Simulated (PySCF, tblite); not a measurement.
# C₅H₃AsBN: geometry, infrared bands and NMR shifts

What infrared bands and NMR shifts should C₅H₃AsBN (`C#CC#CB([AsH2])C#N`) show?

Computed with tblite 0.8.0 and PySCF 2.14.0, with density-fitted response routines of our own, on a single molecule in the gas phase. Atoms are numbered from 0 throughout.

## Step 1: The molecule as given

11 atoms, charge 0, multiplicity 1; geometry from: force field or distance geometry start.

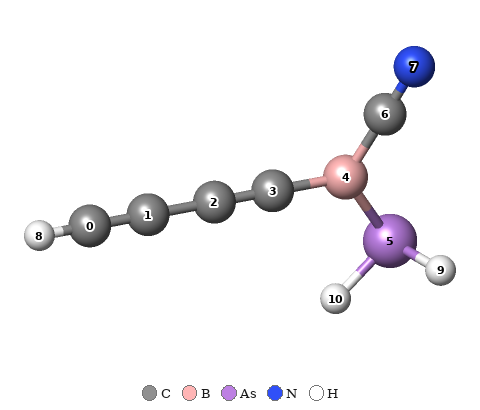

The starting geometry (carbon grey, boron pink, arsenic purple, nitrogen blue, hydrogen white), atoms numbered.

## Step 2: Geometry optimisation with GFN2-xTB

Job settings and geometry (Å):

```
{"job": {"kind": "relax", "xc": "GFN2-xTB", "basis": "xTB"}, "charge": 0, "multiplicity": 1}
C      3.935000    -0.081100     0.212500
C      2.720400     0.024800     0.218500
C      1.327700     0.132000     0.249100
C      0.116700     0.241200     0.252200
B     -1.412400     0.354800     0.287500
As    -2.567600    -1.251200     0.780400
C     -2.074500     1.702900    -0.050500
N     -2.570100     2.717800    -0.289200
H      4.986100    -0.167900     0.201400
H     -3.072800    -1.414600    -0.683100
H     -1.383100    -2.256000     0.580100
```

Launch:

```
$ OMP_NUM_THREADS=1 python probes_run.py task.json out
```

One launch serves the whole session: the jobs run in the order shown.

What it wrote:

```text
step      E/eV     max force
  0    -504.75802    2.001
  1    -504.75893    3.101
  2    -504.84202    0.826
  3    -504.86230    1.569
  4    -504.88843    0.859
  5    -504.90118    0.509
  6    -504.90569    1.029
  7    -504.91493    0.456
  8    -504.91770    0.183
  9    -504.91879    0.079
 10    -504.91922    0.096
 11    -504.92006    0.122
 12    -504.92060    0.087
 13    -504.92111    0.060
 14    -504.92144    0.061
 15    -504.92174    0.067
 16    -504.92205    0.055
 17    -504.92246    0.063
 18    -504.92300    0.079
 19    -504.92361    0.084
 20    -504.92422    0.082
 21    -504.92481    0.076
 22    -504.92542    0.089
 23    -504.92610    0.088
 24    -504.92680    0.090
 25    -504.92747    0.090
 26    -504.92826    0.092
 27    -504.92932    0.134
 28    -504.93070    0.154
 29    -504.93219    0.128
 30    -504.93330    0.079
 31    -504.93385    0.061
 32    -504.93412    0.063
 33    -504.93439    0.060
 34    -504.93472    0.099
 35    -504.93500    0.042
 36    -504.93534    0.085
 37    -504.93571    0.094
 38    -504.93603    0.050
 39    -504.93625    0.048
 40    -504.93650    0.070
 41    -504.93671    0.080
 42    -504.93695    0.070
 43    -504.93719    0.042
 44    -504.93740    0.049
 45    -504.93764    0.091
 46    -504.93801    0.111
 47    -504.93848    0.110
 48    -504.93882    0.052
 49    -504.93895    0.025
 50    -504.93900    0.025
 51    -504.93905    0.030
 52    -504.93920    0.033
 53    -504.93936    0.030
 54    -504.93958    0.034
 55    -504.93980    0.033
 56    -504.94004    0.036
 57    -504.94027    0.036
 58    -504.94045    0.035
 59    -504.94059    0.041
 60    -504.94075    0.038
 61    -504.94089    0.025
 62    -504.94098    0.018
 63    -504.94103    0.016
 64    -504.94105    0.016
 65    -504.94108    0.013
 66    -504.94112    0.015
 67    -504.94118    0.021
 68    -504.94124    0.024
 69    -504.94131    0.026
 70    -504.94140    0.030
 71    -504.94148    0.029
 72    -504.94156    0.026
 73    -504.94165    0.034
 74    -504.94175    0.033
 75    -504.94185    0.024
 76    -504.94189    0.018
 77    -504.94191    0.016
 78    -504.94193    0.016
 79    -504.94196    0.027
 80    -504.94200    0.032
 81    -504.94203    0.023
 82    -504.94204    0.008
```

Relaxation path: (not every step is listed)

| step | energy from step 0 (eV) | largest force (eV/Å) |
| --- | --- | --- |
| 0 | 0.0000 | 2.0011 |
| 1 | -0.0009 | 3.1006 |
| 2 | -0.0840 | 0.8261 |
| 3 | -0.1043 | 1.5687 |
| 4 | -0.1304 | 0.8587 |
| 5 | -0.1432 | 0.5093 |
| 6 | -0.1477 | 1.0288 |
| 7 | -0.1569 | 0.4562 |
| 8 | -0.1597 | 0.1830 |
| 14 | -0.1634 | 0.0607 |
| 20 | -0.1662 | 0.0823 |
| 26 | -0.1702 | 0.0918 |
| 32 | -0.1761 | 0.0630 |
| 38 | -0.1780 | 0.0500 |
| 44 | -0.1794 | 0.0493 |
| 50 | -0.1810 | 0.0247 |
| 56 | -0.1820 | 0.0362 |
| 62 | -0.1830 | 0.0180 |
| 68 | -0.1832 | 0.0239 |
| 74 | -0.1837 | 0.0327 |
| 77 | -0.1839 | 0.0160 |
| 78 | -0.1839 | 0.0162 |
| 79 | -0.1839 | 0.0267 |
| 80 | -0.1840 | 0.0324 |
| 81 | -0.1840 | 0.0226 |
| 82 | -0.1840 | 0.0078 |

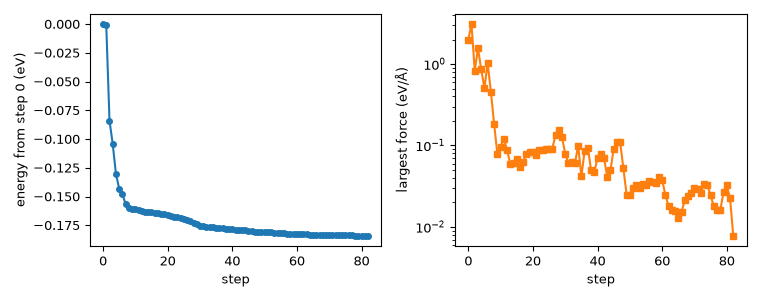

Energy and force, step by step.

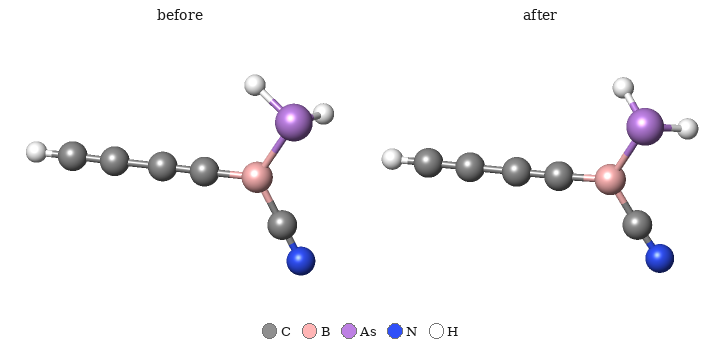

The geometry before (left) and after (right).

Close pairs (by a distance rule), those that changed most:

| bond | before (Å) | after (Å) | change (Å) |
| --- | --- | --- | --- |
| As5–H10 | 1.566 | 1.504 | -0.062 |
| As5–H9 | 1.557 | 1.501 | -0.056 |
| C3–B4 | 1.534 | 1.481 | -0.052 |
| C1–C2 | 1.397 | 1.352 | -0.045 |
| B4–C6 | 1.539 | 1.515 | -0.025 |
| B4–As5 | 2.039 | 2.021 | -0.018 |
| C0–C1 | 1.219 | 1.207 | -0.012 |
| C0–H8 | 1.055 | 1.049 | -0.006 |

The final coordinates are the input of the step that follows.

## Step 3: Infrared spectrum with GFN2-xTB

Job settings and geometry (Å):

```
{"job": {"kind": "ir", "xc": "GFN2-xTB", "basis": "xTB"}, "charge": 0, "multiplicity": 1}
C      3.958340    -0.025882     0.259498
C      2.754218     0.062361     0.259548
C      1.405601     0.153300     0.261169
C      0.187007     0.239446     0.262116
B     -1.293511     0.292987     0.259659
As    -2.425592    -1.264715     0.872170
C     -2.003342     1.575651    -0.122234
N     -2.594488     2.519545    -0.409753
H      5.004192    -0.101917     0.259506
H     -3.380852    -1.158309    -0.280951
H     -1.606149    -2.289797     0.138240
```

What it wrote:

```text
mode    cm-1     km/mol
  1      46.6      0.41
  2      71.3      1.35
  3      90.4      4.53
  4     119.8      1.11
  5     155.7      0.51
  6     178.7     13.08
  7     272.8      7.86
  8     297.9      1.42
  9     342.3      4.79
 10     378.4      2.04
 11     417.6      9.38
 12     426.2      5.96
 13     446.2      1.44
 14     622.5     15.66
 15     634.7      7.76
 16     652.9     15.11
 17     661.7     27.42
 18     786.8     17.57
 19     971.2     23.37
 20     999.5    204.52
 21    1259.9     48.71
 22    1901.3    561.07
 23    1917.6    680.91
 24    2166.1     20.68
 25    2227.1     73.23
 26    2315.2     85.82
 27    3400.6     17.32
```

The strongest bands and the atoms that carry them (share of the mass-weighted mode):

| cm⁻¹ | km/mol | atoms |
| --- | --- | --- |
| 662 | 27.4 | H10 68 %, H9 22 % |
| 971 | 23.4 | B4 48 %, N7 11 % |
| 1000 | 204.5 | H9 46 %, H10 45 % |
| 1260 | 48.7 | B4 45 %, C2 21 %, C3 21 % |
| 1901 | 561.1 | H10 96 % |
| 1918 | 680.9 | H9 96 % |
| 2227 | 73.2 | C1 39 %, C2 28 %, C0 15 %, C3 14 % |
| 2315 | 85.8 | C6 58 %, N7 41 % |

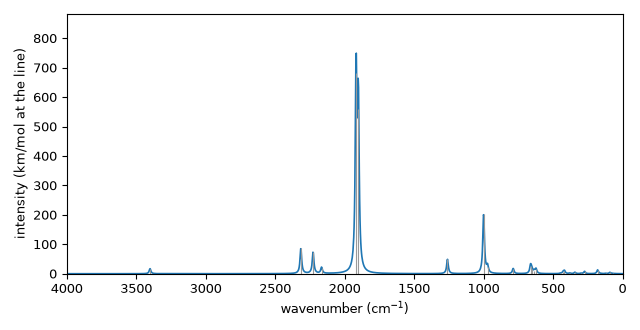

The infrared spectrum from these modes, unscaled. Lines are broadened to a width of 14 cm⁻¹ (Lorentzian).

## Step 4: NMR shieldings: PBE0/pcSseg-1

The job, as its differences from that of step 3:

```diff
@@ -1,2 +1,2 @@
-{"job": {"kind": "ir", "xc": "GFN2-xTB", "basis": "xTB"}, "charge": 0, "multiplicity": 1}
+{"job": {"kind": "nmr", "xc": "PBE0", "basis": "pcSseg-1"}, "charge": 0, "multiplicity": 1}
 C      3.958340    -0.025882     0.259498
```

With the program's defaults for keys left out, this is: GIAO PBE0/pcSseg-1 NMR shielding, non-relativistic, gas phase.

What it wrote:

```text
coarse grid: 50952 points
cycle   1  E = -2506.7542056081  dE =  3.386e-01  |g| = 7.676e-01  |ddm| = 3.813e+00
cycle   2  E = -2506.6939976065  dE =  6.021e-02  |g| = 8.050e-01  |ddm| = 9.237e-01
cycle   3  E = -2506.7702659039  dE = -7.627e-02  |g| = 4.101e-01  |ddm| = 6.980e-01
cycle   4  E = -2506.8054547230  dE = -3.519e-02  |g| = 8.538e-02  |ddm| = 2.561e-01
cycle   5  E = -2506.8061471037  dE = -6.924e-04  |g| = 4.793e-02  |ddm| = 8.939e-02
cycle   6  E = -2506.8067831826  dE = -6.361e-04  |g| = 9.575e-03  |ddm| = 4.346e-02
cycle   7  E = -2506.8068087447  dE = -2.556e-05  |g| = 1.959e-03  |ddm| = 1.316e-02
cycle   8  E = -2506.8068096992  dE = -9.545e-07  |g| = 8.908e-04  |ddm| = 3.204e-03
final grid: 107432 points
cycle   9  E = -2506.8067891529  dE =  6.934e-07  |g| = 1.914e-03  |ddm| = 2.433e-03
cycle  10  E = -2506.8067849937  dE =  4.159e-06  |g| = 4.478e-03  |ddm| = 4.469e-03
cycle  11  E = -2506.8067900810  dE = -5.087e-06  |g| = 2.346e-04  |ddm| = 3.098e-03
cycle  12  E = -2506.8067900925  dE = -1.151e-08  |g| = 7.254e-05  |ddm| = 1.894e-04
cycle  13  E = -2506.8067900938  dE = -1.271e-09  |g| = 8.999e-06  |ddm| = 5.312e-05
cycle  14  E = -2506.8067900938  dE = -2.092e-11  |g| = 5.857e-06  |ddm| = 1.490e-05
converged SCF energy = -2506.8067900938

GIAO shielding tensors (ppm)
atom      isotropic    diamagn.    paramagn.     s11        s22        s33       span
  0 C       72.698     265.657    -192.959     15.089     40.686    162.318    147.229
  1 C      115.349     242.459    -127.110     22.530     26.688    296.828    274.297
  2 C       35.431     247.661    -212.230      3.922     21.608     80.763     76.841
  3 C      100.463     262.198    -161.735    -10.774     -3.501    315.664    326.438
  4 B       32.559     191.192    -158.633    -91.241     55.826    133.092    224.333
  5 As    1666.698    2877.038   -1210.340   1294.628   1740.698   1964.766    670.138
  6 C       57.741     259.489    -201.748    -62.935    -59.407    295.565    358.500
  7 N     -138.480     336.591    -475.071   -289.621   -234.484    108.666    398.287
  8 H       27.561      35.017      -7.456     24.729     24.749     33.206      8.478
  9 H       27.989      27.375       0.614     21.137     23.841     38.990     17.853
 10 H       28.041      28.685      -0.644     21.000     24.506     38.616     17.616
```

Wall time 45 s (1 thread of Arm Neoverse N1, shared host); peak memory 0.77 GiB.

Shifts follow as δ = σ(reference) − σ, with reference shieldings (ppm) from runs at the same level and on the same kind of geometry: 1H TMS 31.72, 13C TMS 186.9, 15N NH3 267.7, 11B BF3·OEt2 100.1, 75As AsH3 1989. The references are single molecules in the gas phase, so shifts against H2O, NH3, PH3, H3PO4 or CFCl3 are not on the usual liquid scales and can be off by tens of ppm. Shifts against hydride references such as AlH4− lie on their own scale. Atoms listed in one row are averaged.

| atoms | environment | σ (ppm) | δ (ppm) |
| --- | --- | --- | --- |
| C2 | alkyne carbon | 35.4 | 151.5 |
| C6 | nitrile carbon | 57.7 | 129.2 |
| C0 | terminal alkyne carbon | 72.7 | 114.2 |
| C3 | alkyne carbon | 100.5 | 86.5 |
| C1 | alkyne carbon | 115.3 | 71.6 |
| H8 | hydrogen on a terminal alkyne carbon | 27.56 | 4.16 |
| H9, H10 | hydrogen on an arsenic bonded to B | 28.01 | 3.70 |
| B4 | boron bonded to 2 C, As | 32.6 | 67.5 |
| As5 | arsenic bonded to B, 2 H | 1667 | 322 |
| N7 | nitrile nitrogen | -138.5 | 406.2 |

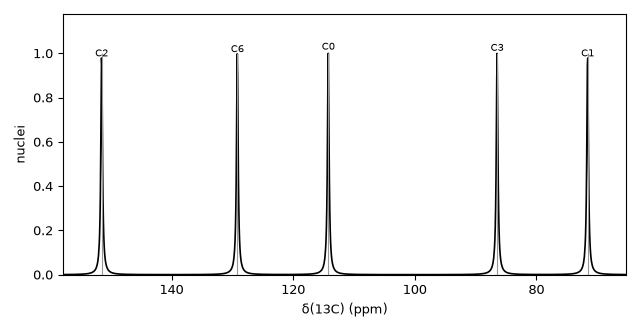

13C lines at the computed shifts, without couplings. Lines are broadened to a width of 0.32 ppm (Lorentzian).

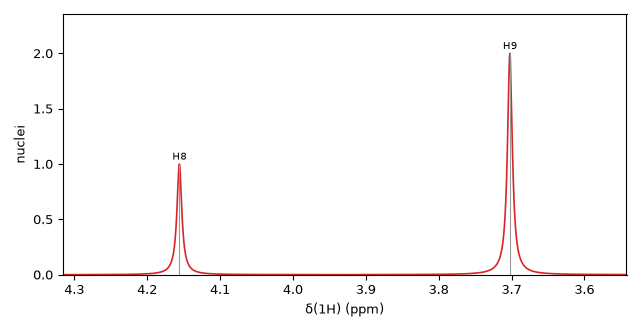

1H lines at the computed shifts, without couplings. Lines are broadened to a width of 0.01 ppm (Lorentzian).

The run also stored atomic charges by several schemes (e):

| atoms | Mulliken | IAO | Hirshfeld | ESP fit |
| --- | --- | --- | --- | --- |
| C0 | -0.47 | -0.15 | -0.04 | -0.30 |
| C1 | 0.23 | -0.02 | -0.02 | -0.01 |
| C2 | 0.25 | 0.03 | 0.01 | 0.19 |
| C3 | -0.24 | -0.10 | -0.09 | -0.32 |
| B4 | 0.49 | -0.01 | 0.13 | 0.26 |
| As5 | -0.20 | 0.18 | 0.11 | -0.10 |
| C6 | -0.08 | 0.05 | 0.00 | 0.27 |
| N7 | -0.21 | -0.18 | -0.18 | -0.40 |

Hirshfeld charges:

| atom | value (e) |
| --- | --- |
| C0 | -0.04 |
| C1 | -0.02 |
| C2 | 0.01 |
| C3 | -0.09 |
| B4 | 0.13 |
| As5 | 0.11 |
| C6 | 0.00 |
| N7 | -0.18 |
| H8 | 0.11 |
| H9 | -0.01 |
| H10 | -0.01 |

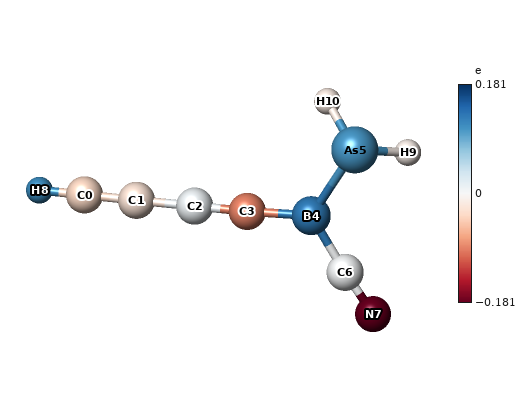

Hirshfeld charges, as colours on the atoms.

Mayer bond orders: C0–C1 2.12, C1–C2 0.89, C2–C3 2.19, C3–B4 1.09, B4–As5 1.02, B4–C6 0.94, C6–N7 2.86.

## Step 5: Results

```
                                                              quantity                                value
                             strongest single infrared mode (GFN2-xTB)                1918 cm⁻¹, 681 km/mol
                                          zero-point energy (GFN2-xTB)                        34.0 kcal/mol
                                13C shifts against TMS (PBE0/pcSseg-1)  151.5, 129.2, 114.2, 86.5, 71.6 ppm
1H shifts against TMS (PBE0/pcSseg-1, means over atoms taken as alike)                       4.16, 3.70 ppm
                           11B shifts against BF3·OEt2 (PBE0/pcSseg-1)                             67.5 ppm
                              75As shifts against AsH3 (PBE0/pcSseg-1)                              322 ppm
                                15N shifts against NH3 (PBE0/pcSseg-1)                            406.2 ppm
```

What this shows: The optimisation took 82 steps and gained 0.184 eV; among the close pairs (by a distance rule), As5–H10 changed most, from 1.566 to 1.504 Å. No mode is imaginary among the 27: a minimum at this level. The strongest single mode, at 1918 cm⁻¹, moves mainly H9. Unscaled tight-binding wavenumbers are off by several per cent, some by more. Its intensities can rank the bands wrongly. At PBE0/pcSseg-1: The widest tensor belongs to As5: span 670 ppm, with a paramagnetic part of -1210 ppm. Spin-orbit coupling is left out, which matters for shieldings and couplings at and beside the heavy atoms.
